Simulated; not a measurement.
I$_{2}$: single-point calculation

The run: single-point calculation of I$_{2}$ (iodine), multiplicity 3. Method and program: BLYP/STO-3G, UKS.

The geometry is that of the parent species in another charge or spin state. The geometry comes from this level: GFN2-xTB.

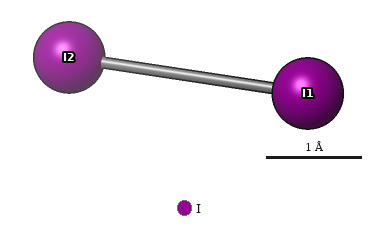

Figure 1. The structure as given in the input (ball-and-stick view, seen at an oblique angle; atoms are numbered from 1 in the order of the input). Bond lengths as drawn: I–I 2.67 Å.

The input:
```yaml
crystal:
  periodic: [false, false, false]
  atoms:
    - symbol: I
      position_ang: [0.000000, 0.000000, 0.000000]
    - symbol: I
      position_ang: [0.000000, 0.000000, 2.665010]
basis:
  gaussian: {orbitals: STO-3G}
magnetization: {spin_polarized: true, initial_magnetization: 2}
hamiltonian: {xc: {name: BLYP}}
accuracy: high
```

Run as:
```bash
dft run job.yaml --threads 1 --pin off --max-ram 2610MiB --events-out events.jsonl --progress --plain --runs-dir runs
```

Output:
```
Functional definition: BLYP
  name "BLYP"
  parameter beta = 0.0042
  parameter a = 0.04918
  parameter b = 0.132
  parameter c = 0.2533
  parameter d = 0.349
  exchange = b88_x(beta = beta)
  correlation = lyp_c(a = a, b = b, c = c, d = d)
671 factors; integrals over basis functions are off by at most 5.0e-9 eV
mean field evaluation 1: about -372940.8560 eV, gradient 9.5e-1 eV
mean field evaluation 2: about -372940.8744 eV, gradient 1.6e-1 eV
mean field evaluation 4: about -372940.8754 eV, gradient 5.0e-2 eV
mean field evaluation 8: about -372940.8754 eV, gradient 5.4e-2 eV
mean field evaluation 16: about -372940.8754 eV, gradient 1.7e-8 eV
mean field evaluation 32: about -372940.8754 eV, gradient 9.5e-9 eV
mean field -372940.87543670 eV, -13705.3243838940 hartree, gradient 9.5e-9 eV, S^2 2.000000; 1 other end points of the search recorded, 0 dependent functions left out
reference -372940.87547296 eV, -13705.3243852266 hartree; 54, 52 occupied and 0, 2 virtual orbitals, 671 factors
Total energy: -372940.87547296 eV, -13705.3243852266 hartree
```

Key numbers:

| quantity | value |
| --- | --- |
| outcome | converged |
| total energy | −13705.324385 hartree |
| basis functions | 54 |
| ⟨S²⟩ | 2.000 |
| SCF solution under orbital rotations | stable |
| hardware | 1 thread of AMD EPYC (Zen 5), 128 GiB of memory available, shared host |
| wall time | 2.1 s |
| peak memory | 0.17 GiB |
